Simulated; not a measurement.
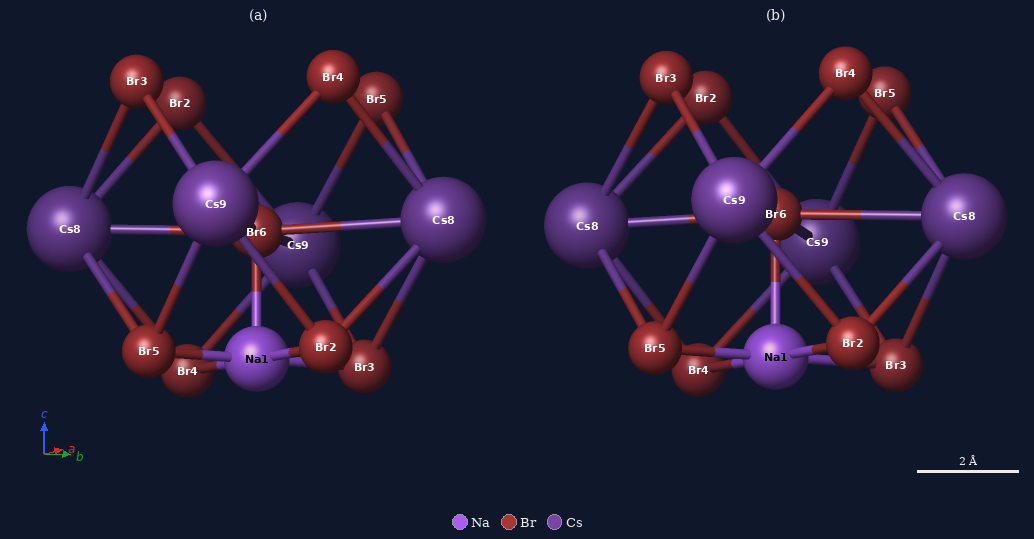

The structure of crystalline Cs$_{2}$NaBr$_{6}$ (a generated structure, set up in Fm-3m) before (left) and after (right) a relaxation, at one scale.

A ball-and-stick model of the atoms within 4.2 Å of the atom that moves most (axes of the conventional cell (4 times the calculation's cell)), seen from a free direction. Lengths and directions refer to the drawn axes.

The start is a swapped structure.

Method: DFT, PAW plane waves, r2SCAN. (plane-wave cutoff 500 eV; k-point mesh 6 × 6 × 6; occupations fermi dirac; smearing width 0.0916 eV; no spin polarisation; cell and atoms relaxed; force threshold 0.03 eV/Å; at most 40 steps)

Question: What changed between the two?

Answer: The largest moves relative to the cell, 0.28 Å, are those of Br2, Br3, Br4, Br5, Br6 and Br7. Br6 goes along +c. Cs and Na stay in place. The drawn cell changes as follows: a = b = c 10.714 → 10.809 Å (+0.9 %); the volume changes by +2.7 %. Some distances before and after: Na1–Br2 2.537 → 2.836 Å, Br2–Cs8 3.791 → 3.824 Å. Bond angles that change, for instance: Na1–Br6–Cs8 92.1° → 88.0°. The space group stays Fm-3m (No. 225). The energy falls by 0.987 eV per cell of the calculation in 4 accepted moves (5 points after the start). The largest force component goes from 1.3 to 0.0007 eV/Å. The pressure goes from 2.69 to 0.01 GPa. The SCF was repeated once at an unchanged geometry on a basis and grid sized afresh for the cell, which shifted the energy by 0.8 meV per cell of the calculation at most.

Limits of the set-up: an odd number of electrons was run without spin polarisation, which fails if the electron would localise.

The run behind this (9 atoms in its input) needed 97 s of wall time on 2 threads of Intel Xeon Platinum 8488C (Sapphire Rapids). Command: `dft run input.yaml --threads 2 --pin off --max-ram 3584MiB --backend cpu --events-out ev --progress --plain --runs-dir out`. The host was shared, so the time is rough. The program was a development build.
